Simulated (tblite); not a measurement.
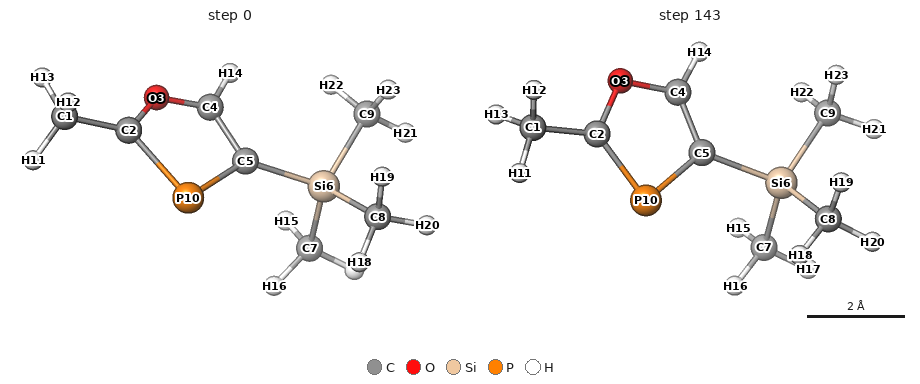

The structure of C7H13OPSi before (left) and after (right) a relaxation, at one scale.

The picture is a ball-and-stick view, seen at a tilt.

Level of theory: tblite 0.8.0, GFN2-xTB geometry optimisation, gas phase. 

Question: Describe what moved and what it gained.

Answer: After 143 geometry steps the energy has fallen by 47.0 kcal/mol. The largest move after the best rigid fit is that of H13, 0.80 Å. Largest moves by element: H 0.80 Å, O 0.39 Å, P 0.38 Å, C 0.38 Å, Si 0.09 Å. Near-neighbour distances that change, for instance: C2–P10 1.876 → 1.717 Å, C5–P10 1.911 → 1.785 Å, C2–O3 1.243 → 1.345 Å, O3–C4 1.257 → 1.337 Å. Bond angles that change, for instance: C2–O3–C4 128.8° → 111.2°, O3–C2–P10 99.4° → 114.8°, C4–C5–P10 97.8° → 109.0°. Groups turn about C1–C2 by about 50°, Si6–C9 by about 20°. The run took 1.6 s on 1 thread of Arm Neoverse V1, on a shared host.
